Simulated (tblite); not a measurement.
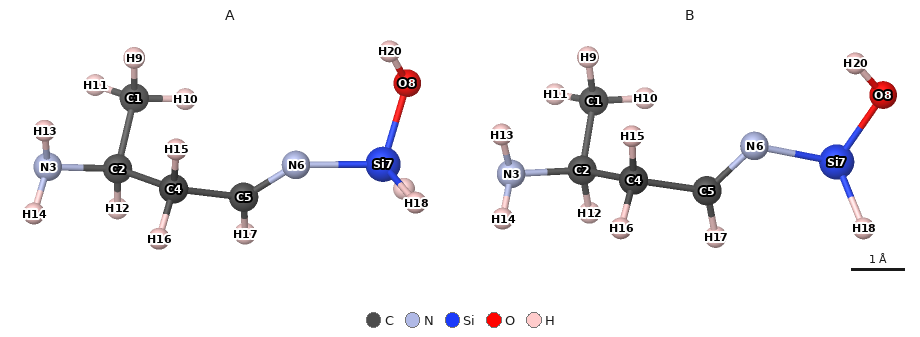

Two geometries of C4H12N2OSi, drawn at one scale. One is the start of a relaxation, the other its converged end. The picture is a ball-and-stick view, seen at a tilt.

All numbers below come from GFN2-xTB geometry optimisation, gas phase in tblite 0.8.0. 

> Which of the two is the end point?

Structure A is the relaxed one. The energy falls by 6.42 kcal/mol in 180 geometry steps. An H atom moves most after the best rigid fit: 0.88 Å. By element the largest moves are H 0.88 Å, O 0.58 Å, N 0.38 Å, C 0.25 Å, Si 0.19 Å. Near-neighbour distances that change, for instance: C–N 1.288 → 1.250 Å, O–Si 1.653 → 1.625 Å, C–C 1.515 → 1.491 Å, C–H 1.117 → 1.095 Å. Among the angles between lasting bonds that change: C–N–Si 116.1° → 134.7°, N–Si–H 109.2° → 119.1°, O–Si–H 111.7° → 101.9°. Among other motions, groups turn about O–Si by about 45°, N–Si by about 40°. Cost: 1.1 s on 1 thread of Arm Neoverse V2, on a shared host.
